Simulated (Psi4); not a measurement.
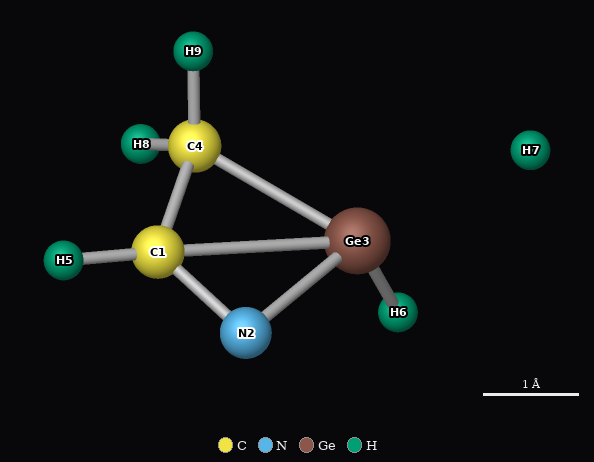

The structure (ball-and-stick view, seen at a tilt; atoms are numbered from 1 in the order of the input). Sticks mark near contacts. Bond lengths as drawn: C–C 1.51 Å, C–Ge 1.98 to 2.30 Å, C–H 1.09 to 1.10 Å, C–N 1.28 Å, Ge–H 1.54 Å and Ge–N 1.91 Å.

# C2H5GeN: single-point calculation (part 1 of 2)

System: C2H5GeN.
Method: PBE0/def2-SVP, UKS, dispersion D4 (Psi4 1.11).

Input (c2h5gen.dat)
```
memory 1600 mb

molecule {
  0 1
  C     -0.622855    -0.205896    -1.606956
  N      0.599845     0.161304    -1.673356
  Ge     0.467845     0.904404     0.081144
  C     -1.321455     0.146704    -0.313356
  H     -1.111655    -0.735696    -2.435256
  H      0.620445     2.432904     0.152244
  H      1.776000    -0.127000     1.676700
  H     -2.156555     0.841204    -0.424856
  H     -1.651655    -0.713896     0.271844
  units angstrom
  symmetry c1
}

set {
  reference uks
  guess_mix true
}

set reference uhf
set stability_analysis follow
set max_attempts 5
energy("scf/def2-SVP")
set reference uks
set stability_analysis none
set guess read
set guess_mix false

e_tot, wfn = energy("pbe0-d4/def2-SVP", return_wfn=True)
```

Hardware: 1 thread of AMD EPYC (Zen 3), 128 GiB of memory available, shared host.

Launched with:
```bash
psi4 -i c2h5gen.dat -o c2h5gen.out -n 1
```

The program's output
```
Psi4 1.11 release

   => Loading Basis Set <=

    Name: DEF2-SVP
    Role: ORBITAL
    Keyword: BASIS

         ---------------------------------------------------------
                                   SCF
                              UHF Reference
                        1 Threads,   1525 MiB Core
         ---------------------------------------------------------

  ==> Geometry <==

    Molecular point group: c1
    Full point group: C1

    Geometry (in Angstrom), charge = 0, multiplicity = 1:

       Center              X                  Y                   Z               Mass
    ------------   -----------------  -----------------  -----------------  -----------------
         C           -0.769126781326    -0.805347363844    -1.254342398426    12.000000000000
         N            0.453573218674    -0.438147363844    -1.320742398426    14.003074004430
         GE           0.321573218674     0.304952636156     0.433757601574    73.921177761000
         C           -1.467726781326    -0.452747363844     0.039257601574    12.000000000000
         H           -1.257926781326    -1.335147363844    -2.082642398426     1.007825032230
         H            0.474173218674     1.833452636156     0.504857601574     1.007825032230
         H            1.629728218674    -0.726451363844     2.029313601574     1.007825032230
         H           -2.302826781326     0.241752636156    -0.072242398426     1.007825032230
         H           -1.797926781326    -1.313347363844     0.624457601574     1.007825032230

  Running in c1 symmetry.

  Rotational constants: A =      0.33994  B =      0.15678  C =      0.11748 [cm^-1]
  Rotational constants: A =  10191.28446  B =   4700.28202  C =   3521.86687 [MHz]
  Nuclear repulsion =  257.689659574369387

  Charge       = 0
  Multiplicity = 1
  Electrons    = 56
  Nalpha       = 28
  Nbeta        = 28

  ==> Algorithm <==

  SCF Algorithm Type is DF.
  DIIS enabled.
  MOM disabled.
  Fractional occupation disabled.
  Guess Type is SAD.
  Energy threshold   = 1.00e-06
  Density threshold  = 1.00e-06
  Integral threshold = 1.00e-12

  ==> Primary Basis <==

  Basis Set: DEF2-SVP
    Blend: DEF2-SVP
    Number of shells: 45
    Number of basis functions: 99
    Number of Cartesian functions: 105
    Spherical Harmonics?: true
    Max angular momentum: 2

   => Loading Basis Set <=

    Name: (DEF2-SVP AUX)
    Role: JKFIT
    Keyword: DF_BASIS_SCF

  ==> Integral Setup <==

  DFHelper Memory: AOs need 0.047 GiB; user supplied 1.118 GiB.
  SCF_SUBTYPE=INCORE selected. In-core MEM_DF algorithm will be used.
  Using in-core AOs.

  ==> MemDFJK: Density-Fitted J/K Matrices <==

    J tasked:                   Yes
    K tasked:                   Yes
    wK tasked:                   No
    Memory [MiB]:              1144
    Algorithm:                 Core
    Schwarz Cutoff:           1E-12
    Mask sparsity (%):       0.9999
    Fitting Condition:        1E-10

   => Auxiliary Basis Set <=

  Basis Set: (DEF2-SVP AUX)
    Blend: DEF2-UNIVERSAL-JKFIT
    Number of shells: 165
    Number of basis functions: 583
    Number of Cartesian functions: 742
    Spherical Harmonics?: true
    Max angular momentum: 5

  Minimum eigenvalue in the overlap matrix is 3.7769146037E-03.
  Reciprocal condition number of the overlap matrix is 6.5451231969E-04.
    Using symmetric orthogonalization.

  ==> Pre-Iterations <==

  SCF Guess: Superposition of Atomic Densities via on-the-fly atomic UHF (no occupation information).

   -------------------------
    Irrep   Nso     Nmo
   -------------------------
     A         99      99
   -------------------------
    Total      99      99
   -------------------------

  ==> Iterations <==

                           Total Energy        Delta E     RMS |[F,P]|

   @DF-UHF iter SAD: -2203.48955763211598   -2.20349e+03   0.00000e+00
  Mixing beta HOMO/LUMO orbitals (28,29)
   @DF-UHF iter   1: -2206.71972295984233   -3.23017e+00   2.14145e-02 ADIIS/DIIS
   @DF-UHF iter   2: -2206.97231752531798   -2.52595e-01   1.90986e-02 ADIIS/DIIS
   @DF-UHF iter   3: -2207.50421130154473   -5.31894e-01   1.20723e-02 ADIIS/DIIS
   @DF-UHF iter   4: -2207.93374817968015   -4.29537e-01   1.30614e-03 ADIIS/DIIS
   @DF-UHF iter   5: -2207.95280794186374   -1.90598e-02   7.33200e-04 ADIIS/DIIS
   @DF-UHF iter   6: -2207.95872092590753   -5.91298e-03   2.78460e-04 ADIIS/DIIS
   @DF-UHF iter   7: -2207.96053346131430   -1.81254e-03   1.28123e-04 ADIIS/DIIS
   @DF-UHF iter   8: -2207.96107802040297   -5.44559e-04   7.11667e-05 DIIS
   @DF-UHF iter   9: -2207.96126211200635   -1.84092e-04   3.70538e-05 DIIS
   @DF-UHF iter  10: -2207.96131736319057   -5.52512e-05   2.21269e-05 DIIS
   @DF-UHF iter  11: -2207.96134133679789   -2.39736e-05   1.84340e-05 DIIS
   @DF-UHF iter  12: -2207.96135336363341   -1.20268e-05   1.87164e-05 DIIS
   @DF-UHF iter  13: -2207.96134356679750    9.79684e-06   1.79195e-05 DIIS
   @DF-UHF iter  14: -2207.96128348485036    6.00819e-05   1.05293e-05 DIIS
   @DF-UHF iter  15: -2207.96126978109487    1.37038e-05   5.33638e-06 DIIS
   @DF-UHF iter  16: -2207.96126891694030    8.64155e-07   3.26926e-06 DIIS
   @DF-UHF iter  17: -2207.96126927086152   -3.53921e-07   2.51425e-06 DIIS
   @DF-UHF iter  18: -2207.96126959651883   -3.25657e-07   2.18151e-06 DIIS
   @DF-UHF iter  19: -2207.96126982453279   -2.28014e-07   2.04695e-06 DIIS
   @DF-UHF iter  20: -2207.96127015531920   -3.30786e-07   1.86742e-06 DIIS
   @DF-UHF iter  21: -2207.96127057597914   -4.20660e-07   1.68749e-06 DIIS
   @DF-UHF iter  22: -2207.96127118059030   -6.04611e-07   1.37893e-06 DIIS
   @DF-UHF iter  23: -2207.96127185862406   -6.78034e-07   8.68200e-07 DIIS
  Energy and wave function converged.

    Negative totally symmetric eigenvalue detected: -0.035549
    Wavefunction unstable!
    Lowest UHF->UHF stability eigenvalues:
       A -0.035549

    Rotating orbitals by 0.5 * pi / 2 radians along unstable eigenvector.
    Running SCF again with the rotated orbitals.
   @DF-UHF iter  24: -2207.68621381587354   -2.20769e+03   2.67845e-03 ADIIS/DIIS
   @DF-UHF iter  25: -2207.90523459293627   -2.19021e-01   1.40244e-03 ADIIS/DIIS
   @DF-UHF iter  26: -2207.94739694784630   -4.21624e-02   7.33275e-04 ADIIS/DIIS
   @DF-UHF iter  27: -2207.95802503728328   -1.06281e-02   3.26255e-04 ADIIS/DIIS
   @DF-UHF iter  28: -2207.96198832959226   -3.96329e-03   1.84526e-04 ADIIS/DIIS
   @DF-UHF iter  29: -2207.96370272997319   -1.71440e-03   9.05548e-05 DIIS
   @DF-UHF iter  30: -2207.96419355724947   -4.90827e-04   3.52825e-05 DIIS
   @DF-UHF iter  31: -2207.96425819975093   -6.46425e-05   1.43251e-05 DIIS
   @DF-UHF iter  32: -2207.96426947485133   -1.12751e-05   6.93528e-06 DIIS
   @DF-UHF iter  33: -2207.96427177543910   -2.30059e-06   3.87319e-06 DIIS
   @DF-UHF iter  34: -2207.96427243174230   -6.56303e-07   2.75885e-06 DIIS
   @DF-UHF iter  35: -2207.96427280243097   -3.70689e-07   2.45007e-06 DIIS
   @DF-UHF iter  36: -2207.96427345489246   -6.52461e-07   2.07538e-06 DIIS
   @DF-UHF iter  37: -2207.96427415471271   -6.99820e-07   1.71796e-06 DIIS
   @DF-UHF iter  38: -2207.96427483280968   -6.78097e-07   1.23790e-06 DIIS
   @DF-UHF iter  39: -2207.96427521348096   -3.80671e-07   7.84891e-07 DIIS
    Wavefunction stable under totally symmetric rotations.
    Lowest totally symmetric eigenvalue: 0.018079
    Lowest UHF->UHF stability eigenvalues:
       A 0.018079

    Stability analysis over.

  ==> Post-Iterations <==

   @Spin Contamination Metric:   3.153506251E-01
   @S^2 Expected:                0.000000000E+00
   @S^2 Observed:                3.153506251E-01
   @S   Expected:                0.000000000E+00
   @S   Observed:                0.000000000E+00

    Orbital Energies [Eh]
    ---------------------

    Alpha Occupied:

       1A   -405.233427     2A    -52.159030     3A    -46.261241
       4A    -46.259849     5A    -46.258987     6A    -15.551282
       7A    -11.298644     8A    -11.248516     9A     -7.218106
      10A     -5.198191    11A     -5.194168    12A     -5.193173
      13A     -1.670947    14A     -1.668940    15A     -1.667794
      16A     -1.665802    17A     -1.664967    18A     -1.212390
      19A     -0.960864    20A     -0.792748    21A     -0.673480
      22A     -0.632774    23A     -0.610214    24A     -0.550424
      25A     -0.458170    26A     -0.429877    27A     -0.393356
      28A     -0.348593

    Alpha Virtual:

      29A      0.085035    30A      0.114946    31A      0.146216
      32A      0.170680    33A      0.212338    34A      0.217360
      35A      0.231647    36A      0.254019    37A      0.309931
      38A      0.405553    39A      0.431121    40A      0.482075
      41A      0.520691    42A      0.536650    43A      0.552207
      44A      0.599080    45A      0.620098    46A      0.624292
      47A      0.672312    48A      0.723044    49A      0.738499
      50A      0.802464    51A      0.815937    52A      0.863160
      53A      0.874332    54A      0.882726    55A      0.909996
      56A      0.929662    57A      0.949746    58A      0.987789
      59A      1.063517    60A      1.131666    61A      1.158715
      62A      1.180787    63A      1.300424    64A      1.379561
      65A      1.443721    66A      1.620725    67A      1.745556
      68A      1.760623    69A      1.811148    70A      1.834668
      71A      1.857995    72A      1.895887    73A      1.899546
      74A      1.924886    75A      2.022844    76A      2.038464
      77A      2.050096    78A      2.125745    79A      2.215858
      80A      2.247943    81A      2.272062    82A      2.349595
      83A      2.553622    84A      2.578799    85A      2.640637
      86A      2.717894    87A      2.737959    88A      2.800795
      89A      2.821922    90A      2.878618    91A      2.981050
      92A      3.024948    93A      3.053518    94A      3.082361
      95A      3.090354    96A      3.207595    97A      3.300816
      98A      3.505913    99A      3.519897

    Beta Occupied:

       1A   -405.232083     2A    -52.158351     3A    -46.259728
       4A    -46.259215     5A    -46.258810     6A    -15.554018
       7A    -11.295661     8A    -11.247628     9A     -7.215154
      10A     -5.193693    11A     -5.193142    12A     -5.191207
      13A     -1.670010    14A     -1.666876    15A     -1.666004
      16A     -1.665266    17A     -1.664044    18A     -1.212671
      19A     -0.959203    20A     -0.781567    21A     -0.665893
      22A     -0.622488    23A     -0.602552    24A     -0.546911
      25A     -0.461554    26A     -0.429728    27A     -0.424590
      28A     -0.390996

    Beta Virtual:

      29A      0.059383    30A      0.127363    31A      0.152419
      32A      0.177010    33A      0.215904    34A      0.222228
      35A      0.238852    36A      0.253435    37A      0.310140
      38A      0.408149    39A      0.434375    40A      0.502823
      41A      0.526905    42A      0.549019    43A      0.575673
      44A      0.595906    45A      0.621316    46A      0.631068
      47A      0.669752    48A      0.701901    49A      0.744932
      50A      0.780582    51A      0.817961    52A      0.865403
      53A      0.877331    54A      0.884540    55A      0.912554
      56A      0.932969    57A      0.950379    58A      0.990555
      59A      1.067670    60A      1.135913    61A      1.158470
      62A      1.170365    63A      1.300458    64A      1.378131
      65A      1.447021    66A      1.624017    67A      1.675343
      68A      1.697241    69A      1.815796    70A      1.831867
      71A      1.839867    72A      1.875557    73A      1.901086
      74A      1.924797    75A      2.023752    76A      2.040724
      77A      2.052584    78A      2.128709    79A      2.220136
      80A      2.249867    81A      2.275835    82A      2.351473
      83A      2.551307    84A      2.580374    85A      2.642141
      86A      2.716708    87A      2.740000    88A      2.805045
      89A      2.822310    90A      2.883063    91A      2.986630
      92A      3.027875    93A      3.057257    94A      3.082479
      95A      3.087854    96A      3.208129    97A      3.301724
      98A      3.505462    99A      3.520366

    Final Occupation by Irrep:
              A
    DOCC [    28 ]
    SOCC [     0 ]
    NA   [    28 ]
    NB   [    28 ]

  @DF-UHF Final Energy: -2207.96427521348096

   => Energetics <=

    Nuclear Repulsion Energy =            257.6896595743693865
    One-Electron Energy =               -3586.3428988939494957
    Two-Electron Energy =                1120.6889641060993199
    Total Energy =                      -2207.9642752134809598

  UHF NO Occupations:
  HONO-2 :   26  A 1.9996243
  HONO-1 :   27  A 1.9949237
  HONO-0 :   28  A 1.8342475
  LUNO+0 :   29  A 0.1657525
  LUNO+1 :   30  A 0.0050763
  LUNO+2 :   31  A 0.0003757
  LUNO+3 :   32  A 0.0000743

Computation Completed

Properties will be evaluated at   0.000000,   0.000000,   0.000000 [a0]

Properties computed using the SCF density matrix

 Multipole Moments:

 ------------------------------------------------------------------------------------
     Multipole            Electronic (a.u.)      Nuclear  (a.u.)        Total (a.u.)
 ------------------------------------------------------------------------------------
```

The Psi4 run behind this (9 atoms in its input) took 35 s of wall time on one thread of AMD EPYC 7R43 (Zen 3). The machine was shared with other jobs.
